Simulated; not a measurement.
# Random wurtzite alloy of AlN and GaN (72 atoms): geometry optimisation, part 2 of 2

Wanted: the relaxed structure of random wurtzite alloy of AlN and GaN (72 atoms) and its electronic structure.

Kohn-Sham DFT, PBE, PAW (set soft_2), plane waves.

The cell: 32 Al, 36 N and 4 Ga. The host structure and its lattice constant were typed by rule, without a check against the phase diagram. The Brillouin zone is sampled at Γ only, in a cell whose shortest periodic width is 8 Å.

So far. Step 3 (Cell and atoms relaxed): The relaxation changed the energy by -21.0 meV/atom, and atoms moved by 0.045 Å r.m.s., 0.099 Å at most.

## Step 4: Local order after relaxation

Bonds before and after, by the cutoffs listed below:

| pair | bonds before | bonds after | mean before (Å) | mean after (Å) | spread before (Å) | spread after (Å) |
| --- | --- | --- | --- | --- | --- | --- |
| N-Al | 128 | 128 | 1.901 | 1.907 | 0.026 | 0.007 |
| N-Ga | 16 | 16 | 1.897 | 1.962 | 0.024 | 0.005 |

Density 3.53 g/cm³, 10.76 Å³ an atom.

Pair distribution functions g(r), in bins of 0.2 Å:

| r (Å) | total | N-N | N-Al | N-Ga | Al-Al | Al-Ga | Ga-Ga |
| --- | --- | --- | --- | --- | --- | --- | --- |
| 1.80 | 0.78 | 0.00 | 1.75 | 0.00 | 0.00 | 0.00 | 0.00 |
| 2.00 | 3.86 | 0.00 | 7.60 | 8.80 | 0.00 | 0.00 | 0.00 |
| 2.20 | 0.00 | 0.00 | 0.00 | 0.00 | 0.00 | 0.00 | 0.00 |
| 2.40 | 0.00 | 0.00 | 0.00 | 0.00 | 0.00 | 0.00 | 0.00 |
| 2.60 | 0.00 | 0.00 | 0.00 | 0.00 | 0.00 | 0.00 | 0.00 |
| 2.80 | 0.00 | 0.00 | 0.00 | 0.00 | 0.00 | 0.00 | 0.00 |
| 3.00 | 2.09 | 3.73 | 0.68 | 0.23 | 3.88 | 1.53 | 0.00 |
| 3.20 | 3.64 | 6.84 | 0.22 | 0.66 | 6.65 | 9.25 | 7.90 |
| 3.40 | 0.00 | 0.00 | 0.00 | 0.00 | 0.00 | 0.00 | 0.00 |
| 3.60 | 2.25 | 0.00 | 4.38 | 5.40 | 0.00 | 0.00 | 0.00 |
| 3.80 | 0.60 | 0.00 | 1.31 | 0.31 | 0.00 | 0.00 | 0.00 |
| 4.00 | 0.00 | 0.00 | 0.00 | 0.00 | 0.00 | 0.00 | 0.00 |
| 4.20 | 0.00 | 0.00 | 0.00 | 0.00 | 0.00 | 0.00 | 0.00 |
| 4.40 | 2.63 | 2.63 | 2.63 | 2.63 | 2.62 | 2.71 | 1.97 |
| 4.60 | 0.00 | 0.00 | 0.00 | 0.00 | 0.00 | 0.00 | 0.00 |
| 4.80 | 1.62 | 0.00 | 3.23 | 3.31 | 0.00 | 0.00 | 0.00 |
| 5.00 | 0.38 | 0.66 | 0.09 | 0.00 | 0.67 | 0.76 | 0.00 |
| 5.20 | 0.00 | 0.02 | 0.00 | 0.00 | 0.00 | 0.00 | 0.00 |
| 5.40 | 2.58 | 5.09 | 0.00 | 0.00 | 5.19 | 5.53 | 2.62 |
| 5.60 | 0.06 | 0.12 | 0.07 | 0.00 | 0.00 | 0.00 | 0.00 |
| 5.80 | 1.51 | 0.47 | 2.75 | 2.77 | 0.02 | 0.21 | 0.00 |
| 6.00 | 1.46 | 2.46 | 0.24 | 0.30 | 2.93 | 2.54 | 4.38 |
| 6.20 | 1.00 | 0.78 | 1.21 | 1.15 | 0.70 | 1.28 | 0.00 |
| 6.40 | 0.35 | 0.53 | 0.16 | 0.36 | 0.57 | 0.18 | 0.00 |
| 6.60 | 1.99 | 0.00 | 4.00 | 3.77 | 0.00 | 0.00 | 0.00 |
| 6.80 | 0.06 | 0.00 | 0.10 | 0.23 | 0.00 | 0.00 | 0.00 |
| 7.00 | 1.64 | 2.09 | 1.20 | 1.18 | 2.08 | 2.15 | 1.56 |
| 7.20 | 0.17 | 0.00 | 0.34 | 0.40 | 0.00 | 0.00 | 0.00 |

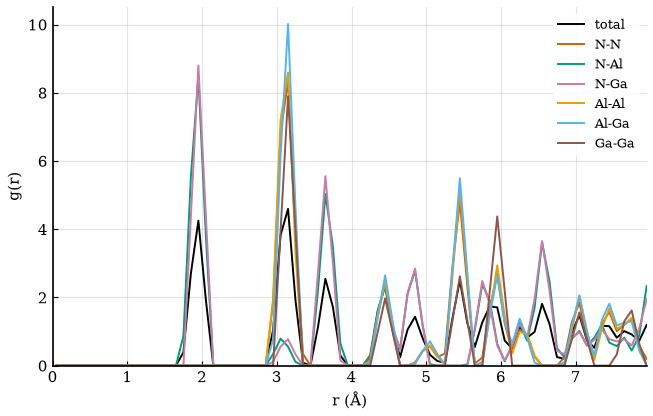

Pair distribution functions, lightly smoothed.

Bonds by pair of elements; cutoffs follow the first minimum of g(r), held within bounds set by covalent radii, and pairs that aren't listed don't count as bonded:

| pair A-B | cutoff (Å) | bonds | mean length (Å) | spread (Å) | shortest (Å) | B about A | A about B |
| --- | --- | --- | --- | --- | --- | --- | --- |
| N-Al | 2.33 | 128 | 1.91 | 0.007 | 1.89 | 3.56 | 4 |
| N-Ga | 2.38 | 16 | 1.96 | 0.005 | 1.95 | 0.444 | 4 |

How many atoms have how many bonded neighbours:

| element | mean | 4 |
| --- | --- | --- |
| Al | 4 | 32 |
| Ga | 4 | 4 |
| N | 4 | 36 |

Bond angles, per cent of each kind in bins of 5°:

| angle (°) | N-Al-N | Al-N-Al | Al-N-Ga | N-Ga-N |
| --- | --- | --- | --- | --- |
| 105–110 | 59.9 | 50.0 | 84.1 | 50.0 |
| 110–115 | 40.1 | 50.0 | 15.9 | 50.0 |

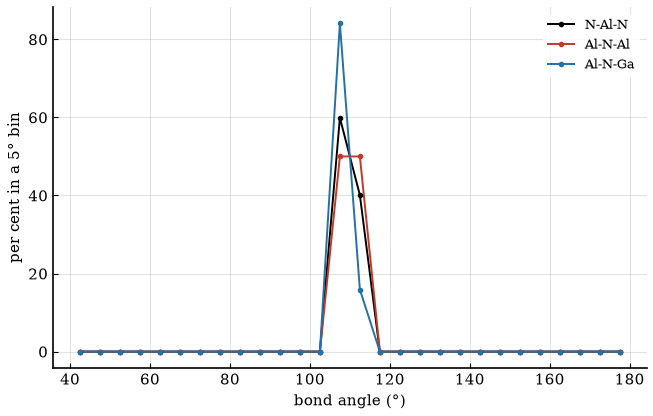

Distributions of the most common bond angles.

Bond angles (no mean is given where the spread exceeds 20°):

| angle | count | mean (°) | spread (°) |
| --- | --- | --- | --- |
| N-Al-N | 192 | 109 | 1.8 |
| Al-N-Al | 170 | 110 | 1.8 |
| Al-N-Ga | 44 | 108 | 1.6 |
| N-Ga-N | 24 | 110 | 1.6 |
| Ga-N-Ga | 2 | 105 | 0.1 |

Rings of the network by King's shortest-path rule, up to 12 atoms, one path for each pair of neighbours; H, halogens, alkali and alkaline-earth atoms are left out, and the last column divides by all other atoms, bonded or not:

| ring size (atoms) | rings | per network atom |
| --- | --- | --- |
| 6 | 140 | 1.94 |

For some of the pairs, g(r) has its first main peak near 3.12 Å (N-N), 1.92 Å (N-Al), 1.98 Å (N-Ga), 3.12 Å (Al-Al) and 3.14 Å (Al-Ga). With the cutoffs above, all Al atoms have 4, all Ga atoms have 4 and all N atoms have 4 bonded neighbours. The N-Al-N angle averages 109° with a spread of 1.8°. All rings counted have 6 atoms.

## Step 5: Single point at the relaxed geometry

One more single point at the end of the walk gives the fuller output and checks the residual forces.

Contents of input.yaml:

```yaml
crystal:
  lattice:
    - [9.44466, -0.00014, -4.0e-05]
    - [-4.72246, 8.17978, -0.00042]
    - [-5.0e-05, -0.00055, 10.03245]
  atoms:
    - { symbol: Al, position: [0.00177, 0.00069, 0.99914] }
    - { symbol: "N", position: [0.11139, 0.22246, 0.05773] }
    - { symbol: Al, position: [0.11254, 0.22306, 0.24925] }
    - { symbol: "N", position: [0.00625, 0.00388, 0.3114] }
    [... 62 atom lines left out ...]
    - { symbol: Ga, position: [0.77839, 0.88902, 0.25051] }
    - { symbol: "N", position: [0.66373, 0.66111, 0.31151] }
    - { symbol: Al, position: [0.66641, 0.66641, 0.50185] }
    - { symbol: "N", position: [0.77815, 0.88932, 0.5579] }
    - { symbol: Al, position: [0.77911, 0.88878, 0.74929] }
    - { symbol: "N", position: [0.66652, 0.6668, 0.80776] }
kpoints:
  mp_grid: { grid: [1, 1, 1] }
hamiltonian:
  xc: pbe
scf:
  occupations: { method: fixed }
output:
  forces: true
  stress: true
  populations: true
  dos:
    method: { smearing: { sigma: 0.15 } }
    de: 0.1
    projected: { site_lists: { Al: [Al], Ga: [Ga], "N": ["N"] } }
  eigenvalues: true
  write_density: true
  write_potential: true
  volumetric_format: npy
```

On the command line:

```
$ dft run input.yaml --threads 4 --pin off --max-ram 8192MiB --backend cpu --events-out ev --progress --plain --runs-dir out
```

Numbers of over 12 decimals in the logs are rounded to 6 here.

The program printed:

```text
[...]
Crystal: 72 atoms, lattice volume = 775.053 Å³
Basis set: ecut = 420 eV, 15087 PW (Γ), exchange–correlation on 128×128×144 points (8 copies of the dense FFT grid, shifted against one another)
Bands: 236, of which v1, the nominal top of the filled ones, is band 164 counted from 1 (163 counted from 0)
Symmetry: 1 space group operations
[...]
k-points: 1
[...]
SCF iter   1: F=—  HF=-46244.160125 eV  |F-HF|=—  |Δ(HF+E_count)|=         —  Δρ=3.85e-3  dr2=1.15e-1  ethr=1.77e-3  ⟨swp⟩=5.0  Hψ=848  notcnv=0  defer=66
[...]
SCF iter   8: F=-46244.130110 eV  HF=-46244.130110 eV  |F-HF|=9.46e-10  |Δ(HF+E_count)|=   8.82e-8  Δρ=1.45e-6  dr2=1.56e-8  ethr=3.05e-11  ⟨swp⟩=24.0  Hψ=2105  notcnv=0
SCF 1 converged in 8 iterations: F = -46244.130110 eV  dr2 = 1.56e-8
[...]
SCF converged after 8 iterations
Free energy (F): -46244.130110 eV
[...]
Internal energy: -46244.130110 eV  (E = F + TS)
E sigma→0 (E₀):  -46244.130110 eV
Fermi energy:    7.348822 eV
[...]
--- Forces (eV/Å), atoms counted from 1 ---
  atom   1  Al    -0.00053405    -0.00079428     0.00039545
  atom   2  N      0.00012709     0.00098020    -0.00017205
  atom   3  Al     0.00120875    -0.00057764    -0.00032347
  atom   4  N      0.00136516     0.00060105     0.00078120
  atom   5  Al     0.00082689     0.00069533    -0.00016572
  atom   6  N      0.00041960    -0.00076808    -0.00076764
  atom   7  Al     0.00088314     0.00012451    -0.00015117
  atom   8  N     -0.00123590     0.00015294     0.00089716
  atom   9  Al     0.00081059    -0.00044812    -0.00065536
  atom  10  N     -0.00027425    -0.00017702    -0.00007861
  atom  11  Al    -0.00073674     0.00123837     0.00062807
  atom  12  N     -0.00030584     0.00019287     0.00082432
  atom  13  Ga    -0.00049863     0.00109427     0.00104768
  atom  14  N      0.00054194     0.00005565    -0.00058521
[...]
atom  71  Al     0.00012686     0.00015479    -0.00045497
  atom  72  N      0.00128946    -0.00071217     0.00013769
  max |Σ_I F_I| component: 3.32e-4 eV/Å
--- Stress (GPa, compression-positive) ---
        0.001436      -0.000777       0.000789
       -0.000777       0.004112      -0.001442
        0.000788      -0.001443      -0.000008
  P = ⅓ Tr σ = 0.0018 GPa (0.018 kbar)
--- Band table (eV) ---
[...]
--- Löwdin populations: 72 sites ---
  site symbol       q [e]
     0     Al      1.8892
     1      N      6.0349
     2     Al      1.8890
[...]
71      N      6.0357
  spilling = 0.006776 (of n_electrons = 328.000000)
```

It took 8.7 s on 4 threads of Arm Neoverse V1, shared host; peak memory 0.91 GiB; 31 s of CPU time.

Read from the output:

- free energy: -46244.1301 eV
- free energy per atom: -642.2796 eV/atom
- SCF cycles: 8
- pressure: 0.001847 GPa
- r.m.s. force component: 0.00072 eV/Å
- longest force: 0.00222 eV/Å
- Fermi energy: 7.349 eV
- gap (highest filled to lowest empty level): 3.638 eV
- spilling of the projection: 0.006776

Löwdin charges by element (they lack the spilled electrons, 0.031 e an atom on average):

| element | coordination | atoms | mean charge (e) | spread | least | most |
| --- | --- | --- | --- | --- | --- | --- |
| Al | all | 32 | 1.11 | 0.0044 | 1.10 | 1.12 |
| Ga | all | 4 | 0.753 | 0.0038 | 0.748 | 0.758 |
| N | all | 36 | -1.01 | 0.0406 | -1.04 | -0.901 |

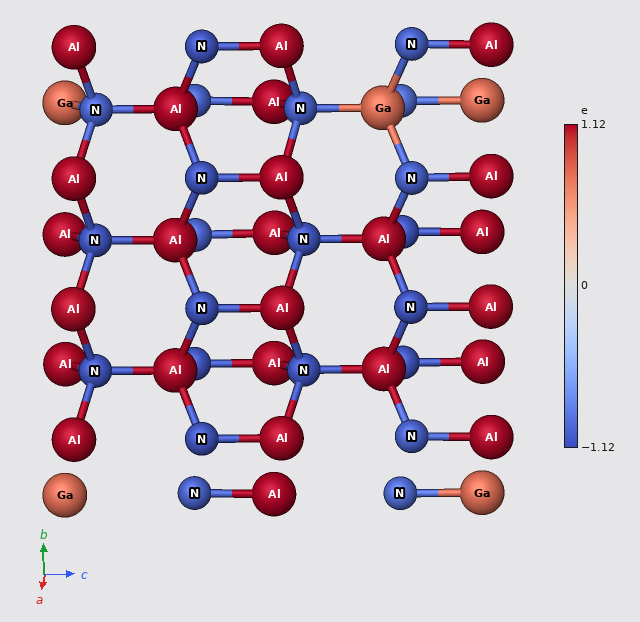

Atoms coloured by Löwdin charge. Drawn is a slice 4 Å thick, seen along the normal of the bc plane. Bonds to atoms that aren't drawn are left out.

Charge against the make-up of the first shell:

| Ga neighbours of N | atoms | mean charge (e) |
| --- | --- | --- |
| 0 | 22 | -1.04 |
| 1 | 12 | -0.969 |
| 2 | 2 | -0.902 |

Density of states as counts of states in windows of 1 eV (from the Fermi level), total and the larger projections:

| from (eV) | to (eV) | total | N p | Al p | Al s | N s | Ga d |
| --- | --- | --- | --- | --- | --- | --- | --- |
| -14 | -13 | 42.3 | 0.4 | 8.0 | 2.3 | 19.0 | 11.7 |
| -13 | -12 | 44.2 | 0.4 | 5.3 | 0.8 | 15.4 | 21.7 |
| -12 | -11 | 7.4 | 0.1 | 0.7 | 0.1 | 3.0 | 3.1 |
| -11 | -7 | 0.0 | 0.0 | 0.0 | 0.0 | 0.0 | 0.0 |
| -7 | -6 | 1.7 | 0.9 | 0.4 | 0.2 | 0.0 | 0.0 |
| -6 | -5 | 9.9 | 5.8 | 0.8 | 0.8 | 0.5 | 0.0 |
| -5 | -4 | 54.1 | 34.5 | 8.5 | 7.3 | 2.1 | 0.1 |
| -4 | -3 | 28.4 | 19.4 | 3.5 | 2.8 | 1.7 | 0.1 |
| -3 | -2 | 16.3 | 12.8 | 2.6 | 0.3 | 0.0 | 0.0 |
| -2 | -1 | 60.6 | 50.5 | 7.4 | 0.5 | 0.4 | 0.1 |
| -1 | 0 | 43.9 | 39.8 | 2.4 | 0.2 | 0.0 | 0.2 |
| 0 | 1 | 1.2 | 1.1 | 0.0 | 0.0 | 0.0 | 0.0 |
| 1 | 3 | 0.0 | 0.0 | 0.0 | 0.0 | 0.0 | 0.0 |
| 3 | 4 | 2.0 | 0.0 | 0.0 | 0.8 | 0.9 | 0.0 |
| 4 | 5 | 1.7 | 0.1 | 0.9 | 0.0 | 0.0 | 0.0 |

With fixed occupations the program's Fermi level is the highest filled level; weight inside the gap is the broadening of levels at its edges.

Between -16 and -14 eV lie 18 more states.

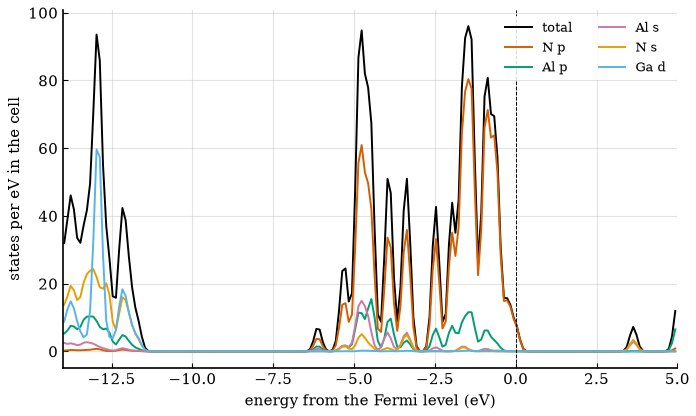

Total and projected density of states, with the broadening of the input.

The levels nearest the highest filled one (over half full), pooled over k-points and spins:

| level less the highest filled one (eV) | occupation |
| --- | --- |
| -0.575 | 2 |
| -0.546 | 2 |
| -0.520 | 2 |
| -0.246 | 2 |
| -0.239 | 2 |
| 0 | 2 |
| 3.64 | 0 |
| 5.00 | 0 |
| 5.01 | 0 |
| 5.36 | 0 |
| 5.38 | 0 |
| 5.42 | 0 |

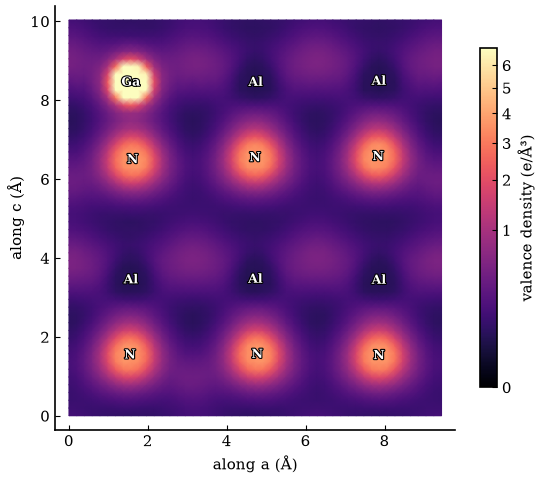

Valence density in the ac plane at fractional y = 0.000, with atoms of Al and N and Ga within 0.2 Å of it. It is the smooth field of the valence electrons, not physical close to the nuclei. The map starts off the cell's origin, so that atoms lie inside it. The colour scale is stretched toward low values.

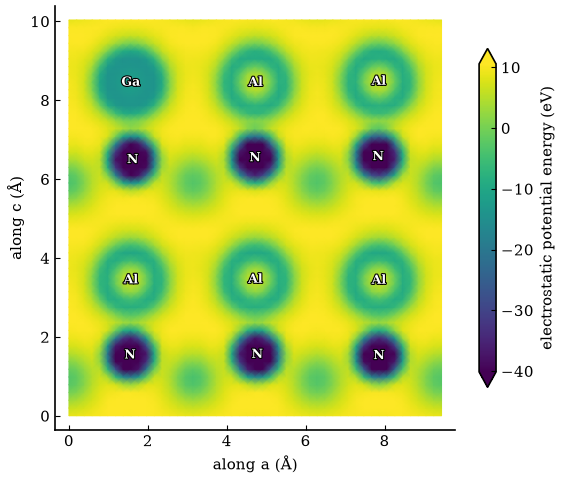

Electrostatic potential energy in the ac plane at fractional y = 0.000, with atoms of Al and N and Ga within 0.2 Å of it. With pseudopotentials it is smooth inside the atoms' cores, unlike the true potential. The map starts off the cell's origin, so that atoms lie inside it.

Mean Löwdin charges: Al +1.11, Ga +0.75, N -1.01 e (they miss 0.68 % of the electrons, so they add up to more than the cell's charge). The charge on N changes by +0.068 e for each Ga neighbour that takes the place of another kind, on average.

The surroundings of N44, picked at random, nearest first, numbered as they follow in the input and with coordinates relative to it.

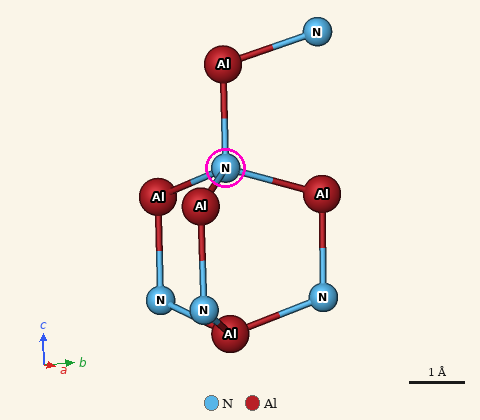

The atoms of the table, within 3.1 Å (arrows a, b, c point along x, y, z); some may hide others; the central atom is ringed.

| atom | x | y | z | distance (Å) | bonds | Löwdin charge (e) |
| --- | --- | --- | --- | --- | --- | --- |
| N44 | 0.00 | 0.00 | 0.00 | 0.00 | 4 | -1.04 |
| Al11 | -1.58 | -0.89 | -0.59 | 1.91 | 4 | 1.11 |
| Al35 | 1.57 | -0.91 | -0.58 | 1.91 | 4 | 1.11 |
| Al43 | -0.01 | 1.82 | -0.56 | 1.91 | 4 | 1.11 |
| Al45 | 0.00 | 0.00 | 1.92 | 1.92 | 4 | 1.11 |
| N46 | -0.01 | 1.82 | 2.44 | 3.05 | 4 | -0.97 |
| N42 | -0.04 | 1.80 | -2.48 | 3.06 | 4 | -0.97 |
| Al41 | 0.00 | 0.00 | -3.07 | 3.07 | 4 | 1.11 |
| N34 | 1.58 | -0.90 | -2.50 | 3.09 | 4 | -1.04 |
| N10 | -1.58 | -0.90 | -2.51 | 3.09 | 4 | -1.04 |

The column of bonds counts only the pairs N-Al within 2.33 Å, N-Ga within 2.38 Å; other neighbours, such as metal atoms beside each other in a compound, aren't counted, and periodic images can show an atom twice.

## Step 6: Another try, on a changed input

A doubtful change is made on purpose, to see how the program answers.

Contents of input.yaml:

```yaml
crystal:
  lattice:
    - [9.3618, 0.0, 0.0]
    - [-4.6809, 8.10756, 0.0]
    - [0.0, 0.0, 10.0092]
  atoms:
    [... the 72 atom lines of step 2 ...]
kpoints:
  Mp_grid: { grid: [1, 1, 1] }
hamiltonian:
  xc: pbe
scf:
  occupations: { method: fixed }
  max_iter: 60
output:
  forces: true
```

The program printed:

```text
Error: YAML parse error: error: line 80 column 3: unknown field `Mp_grid`, expected one of mp_grid, list, band_path, initial_grid, further_shifts
  --> <input>:80:3
   |
78 |     - { symbol: "N", position: [0.66418, 0.66568, 0.80934] }
79 | kpoints:
80 |   Mp_grid: { grid: [1, 1, 1] }
   |   ^ unknown field `Mp_grid`, expected one of mp_grid, list, band_path, initial_grid, further_shifts
81 | hamiltonian:
82 |   xc: pbe
   |
```

Run time: 0.03 s. Hardware: 4 threads; peak memory 0.021 GiB.

The program refused the input before any cycle.

The program's message: “Error: YAML parse error: error: line 80 column 3: unknown field `Mp_grid`, expected one of mp_grid, list, band_path, initial_grid, further_shifts”

The fault in the input: a misspelt key (kpoints.mp_grid = "Mp_grid"). The fix is to spell the key as the program knows it.

## Step 7: What came out

| Quantity | Value |
| --- | --- |
| energy change in the relaxation | -21.04 meV/atom |
| r.m.s. displacement | 0.045 Å |
| largest displacement | 0.099 Å |
| free energy per atom | -642.2796 eV/atom |
| density | 3.528 g/cm³ |
| pressure | 0.001847 GPa |
| r.m.s. force component | 0.00072 eV/Å |
| gap (highest filled to lowest empty level) | 3.638 eV |
| wall time of the 3 DFT runs | 44 s |

In words: Relaxation lowers the energy by 21.0 meV/atom and moves atoms by 0.045 Å r.m.s.; the r.m.s. force component goes from 0.54 to 7.2e-4 eV/Å, the pressure goes from 4.6 to 0.0018 GPa, and the gap from 3.84 to 3.64 eV. Displacements are taken in the final cell, so they leave out its strain. By the final cutoffs no bond was broken or made. The cell grew by 2.0 % in volume. From the first step to the last the energy fell by 1.515 eV, across changes of basis, and the largest move was 0.10 Å (N66, with 1 other atom within 2 % of it). The N-Ga bonds change most in mean length: from 1.897 Å (spread 0.024) to 1.962 Å (spread 0.005). With the cutoffs above, all Al atoms have 4, all Ga atoms have 4 and all N atoms have 4 bonded neighbours. Between filled and empty levels lie 3.64 eV at Γ alone; the mesh holds the band edges only if they fold onto it, so the gap at this level can be narrower or closed, while semilocal functionals tend to narrow gaps against experiment.

[Logs are printed without paths, hosts, clocks, repeated set-up lines and the standing remarks that a program may print on its own settings, such as how far it seeks lower states.]

[Hosts, paths, dates, database ids (printed as entryN), source tags and the programs' standing remarks are cut or masked in the printed files.]
